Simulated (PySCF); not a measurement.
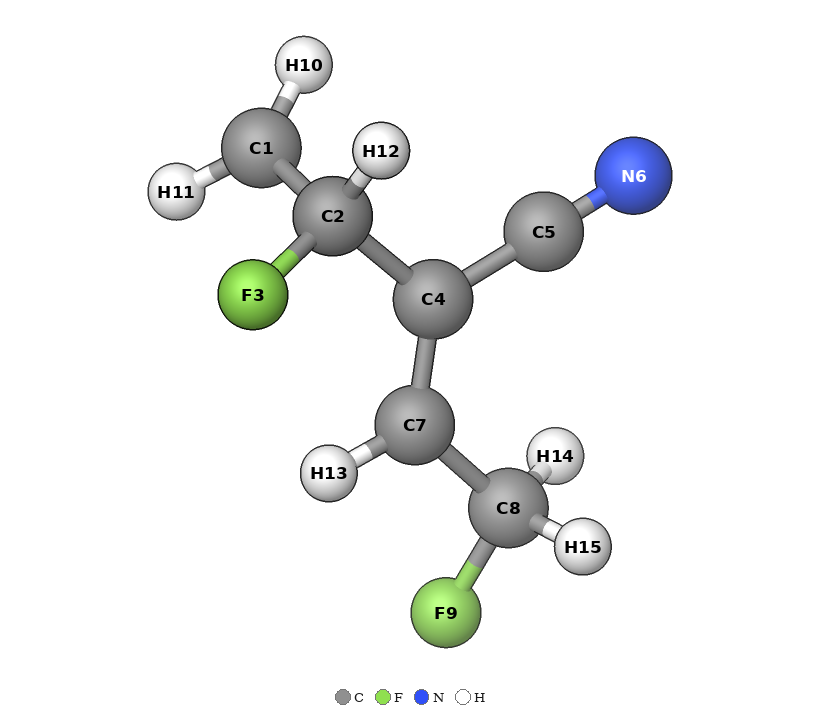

State: neutral, doublet. The computed structure is the end point of a GFN2-xTB optimisation. No frequency run is at hand to confirm it as a minimum. Level of theory: UKS B3LYP, pcH-1 on C F H N, non-relativistic (PySCF 2.14.0). Fermi-contact and spin-dipolar terms alone, no spin-orbit part.

> Which nucleus has the largest dipolar (anisotropic) hyperfine coupling?

13C at C1: principal values −81.3, −80.6, 161.9 MHz.

List the isotropic and dipolar parts for the nuclei with the largest dipolar parts, one of each equivalent set.

```csv
atom,isotope,a_iso (MHz),dipolar part (MHz)
C1,13C,92.7,"−81.3, −80.6, 161.9"
H10,1H,−63.6,"−38.9, −0.8, 39.8"
H11,1H,−60.5,"−38.7, −0.8, 39.5"
F3,19F,19.4,"−19.4, −15.0, 34.5"
C7,13C,7.1,"−7.4, −6.1, 13.6"
C4,13C,74.2,"−9.9, −2.3, 12.2"
F9,19F,8.3,"−6.0, −4.8, 10.8"
H12,1H,54.4,"−5.6, −4.3, 10.0"
```

Timing: the PySCF run behind this (15 atoms in its input) took 68 s on one thread of Arm Neoverse V2, with a peak memory of 0.97 GiB. The host was shared with other jobs, which can slow a run.
